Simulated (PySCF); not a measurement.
## What a change does: excited-state calculation on C₄H₈Si

System: C₄H₈Si.
Method of run 1: TDDFT PBE0/6-31G*, vertical, gas phase, core orbitals frozen in the response (PySCF 2.14.0).

The geometry comes from this level: PBE0-D3(BJ)/def2-SVP. Text and figures count atoms from 1; the logs count them from 0 in places.

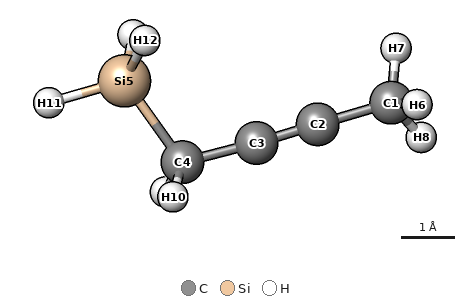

Fig. 1: The structure (ball-and-stick view, seen on its broad side; atoms are numbered from 1 in the order of the input).

## Input, run 1
```
{"job": {"kind": "uv", "xc": "PBE0", "basis": "6-31G*"}, "charge": 0, "multiplicity": 1}
C      2.759765     0.695946    -0.230686
C      1.482275     0.100590     0.128069
C      0.422461    -0.404234     0.434913
C     -0.874599    -0.959120     0.777365
Si    -2.277577     0.227182     0.297237
H      3.209758     1.216735     0.629250
H      2.645886     1.431152    -1.043045
H      3.476604    -0.068374    -0.569531
H     -1.040371    -1.921677     0.262797
H     -0.944386    -1.165547     1.859548
H     -3.594998    -0.369100     0.682209
H     -2.104258     1.528269     1.007950
H     -2.260727     0.461739    -1.176683
```

The first line tells a small driver script what to run in PySCF; the rest is the geometry in Å.

Command:
```bash
OMP_NUM_THREADS=1 python <driver script> task.json out
```

Hardware: 1 CPU thread, shared host.

## Output (run 1)
```
coarse grid: 10928 points
cycle   1  E = -446.3367934679  dE =  2.990e-01  |g| = 3.492e-01  |ddm| = 3.196e+00
cycle   2  E = -446.3445694021  dE = -7.776e-03  |g| = 3.021e-01  |ddm| = 7.493e-01
cycle   3  E = -446.3719900551  dE = -2.742e-02  |g| = 2.640e-02  |ddm| = 4.017e-01
cycle   4  E = -446.3721813276  dE = -1.913e-04  |g| = 7.452e-03  |ddm| = 4.232e-02
cycle   5  E = -446.3721920183  dE = -1.069e-05  |g| = 3.731e-03  |ddm| = 1.208e-02
cycle   6  E = -446.3721949408  dE = -2.922e-06  |g| = 1.658e-03  |ddm| = 4.539e-03
final grid: 99736 points
cycle   7  E = -446.3213637763  dE = -1.232e-05  |g| = 6.699e-03  |ddm| = 2.186e-02
cycle   8  E = -446.3213495415  dE =  1.423e-05  |g| = 1.014e-02  |ddm| = 1.523e-02
cycle   9  E = -446.3213743396  dE = -2.480e-05  |g| = 2.680e-03  |ddm| = 1.019e-02
cycle  10  E = -446.3213761852  dE = -1.846e-06  |g| = 1.265e-04  |ddm| = 2.397e-03
cycle  11  E = -446.3213761887  dE = -3.514e-09  |g| = 6.341e-05  |ddm| = 1.938e-04
cycle  12  E = -446.3213761897  dE = -1.046e-09  |g| = 6.390e-06  |ddm| = 6.880e-05
cycle  13  E = -446.3213761897  dE = -1.160e-11  |g| = 9.043e-07  |ddm| = 1.647e-05
converged SCF energy = -446.3213761897

Static polarisability (au): isotropic 63.620, principal 46.574 50.800 93.487

Singlet excitations
state   eV       nm        f      main configurations
  1   6.4033    193.6   0.00025   H->L+2 0.63, H-1->L+1 0.15, H-1->L 0.11
  2   6.6145    187.4   0.05984   H->L 0.62, H-1->L+2 0.22, H->L+1 0.10
  3   6.6800    185.6   0.00141   H-1->L 0.41, H->L+2 0.25, H-1->L+1 0.25
  4   6.8946    179.8   0.00782   H->L+1 0.45, H->L 0.33, H-1->L+2 0.16
  5   7.1586    173.2   0.00042   H-1->L+1 0.49, H-1->L 0.46
  6   7.8692    157.6   0.00068   H->L+3 0.94
  7   7.9392    156.2   0.08081   H->L+4 0.76, H->L+1 0.13
  8   8.2210    150.8   0.01966   H-1->L+3 0.89
  9   8.2956    149.5   0.00315   H-1->L+4 0.93
 10   8.9435    138.6   0.96125   H-1->L+2 0.26, H->L+1 0.16, H->L+4 0.14

Triplet excitations (Tamm-Dancoff, eV): 5.2094 5.7266 5.7305 6.4323
```

For run 2 the input was changed thus:
```diff
-"basis": "6-31G*"
+"basis": "def2-SVP"
```

Predict how the results change.

The total energy of run 2 is 111.9 kcal/mol higher, which measures the change of settings and not a stability. The HOMO goes from −6.69 to −6.91 eV. The strongest computed line goes from 8.94 to 7.84 eV (the strongest in each run, whichever transition that is). The SCF takes 12 iterations against 13. The basis functions go from 90 to 114.

## Output (run 2)
```
coarse grid: 10928 points
cycle   1  E = -446.0528920766  dE =  2.598e-01  |g| = 3.199e-01  |ddm| = 3.663e+00
cycle   2  E = -446.0597285625  dE = -6.836e-03  |g| = 2.753e-01  |ddm| = 7.464e-01
cycle   3  E = -446.0824828915  dE = -2.275e-02  |g| = 2.831e-02  |ddm| = 3.888e-01
cycle   4  E = -446.0827138338  dE = -2.309e-04  |g| = 6.488e-03  |ddm| = 4.076e-02
cycle   5  E = -446.0827222473  dE = -8.413e-06  |g| = 3.224e-03  |ddm| = 1.190e-02
cycle   6  E = -446.0827245870  dE = -2.340e-06  |g| = 1.188e-03  |ddm| = 3.723e-03
final grid: 99736 points
cycle   7  E = -446.1429950764  dE = -1.284e-05  |g| = 5.871e-03  |ddm| = 1.889e-02
cycle   8  E = -446.1429874609  dE =  7.615e-06  |g| = 8.067e-03  |ddm| = 1.309e-02
cycle   9  E = -446.1430031983  dE = -1.574e-05  |g| = 2.324e-03  |ddm| = 8.419e-03
cycle  10  E = -446.1430045806  dE = -1.382e-06  |g| = 1.102e-04  |ddm| = 2.103e-03
cycle  11  E = -446.1430045834  dE = -2.747e-09  |g| = 5.511e-05  |ddm| = 1.819e-04
cycle  12  E = -446.1430045842  dE = -8.018e-10  |g| = 5.728e-06  |ddm| = 6.070e-05
converged SCF energy = -446.1430045842

Static polarisability (au): isotropic 68.161, principal 50.984 54.592 98.906

Singlet excitations
state   eV       nm        f      main configurations
  1   6.3871    194.1   0.00028   H->L+2 0.73, H-1->L+1 0.15
  2   6.6489    186.5   0.03662   H->L+1 0.38, H-1->L+2 0.37, H->L 0.19
  3   6.6888    185.4   0.00149   H-1->L+1 0.50, H-1->L 0.23, H->L+2 0.21
  4   6.9664    178.0   0.01183   H->L 0.72, H->L+1 0.27
  5   7.2551    170.9   0.00012   H-1->L 0.69, H-1->L+1 0.30
  6   7.8412    158.1   0.06774   H->L+4 0.58, H->L+3 0.18
  7   7.8511    157.9   0.01553   H->L+3 0.78, H->L+4 0.14
  8   8.1061    153.0   0.03419   H->L+5 0.76, H->L+4 0.15
  9   8.1741    151.7   0.00025   H-1->L+4 0.95
 10   8.2161    150.9   0.02365   H-1->L+3 0.88

Triplet excitations (Tamm-Dancoff, eV): 5.2166 5.7254 5.7296 6.4347
```

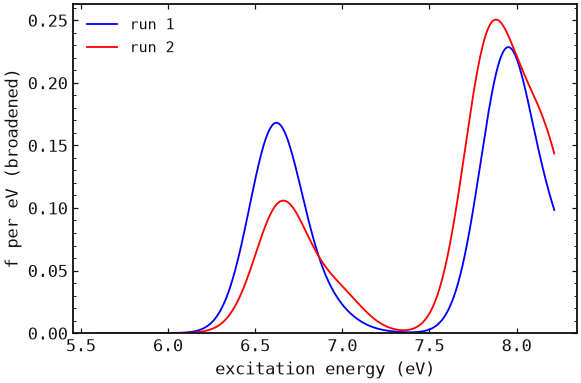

Fig. 2: Absorption of the two runs from their computed states, each broadened by a Gaussian of 0.35 eV full width; the range ends where the shorter list of states ends.

## The two runs side by side

| quantity | run 1 | run 2 |
| --- | --- | --- |
| outcome | converged | converged |
| total energy (hartree) | −446.321376 | −446.143005 |
| HOMO (eV) | −6.69 | −6.91 |
| LUMO (eV) | 1.09 | 1.12 |
| dipole moment (D) | 0.54 | 0.53 |
| lowest excitation (eV) | 6.40 | 6.39 |
| SCF iterations | 13 | 12 |
| strongest computed line (eV) | 8.94 | 7.84 |
| basis functions | 90 | 114 |
| wall time (shared host) | 7.8 s | 9.7 s |

Hardware used for the timed runs behind this: one thread of Arm Neoverse V2. The machines were shared with other jobs.
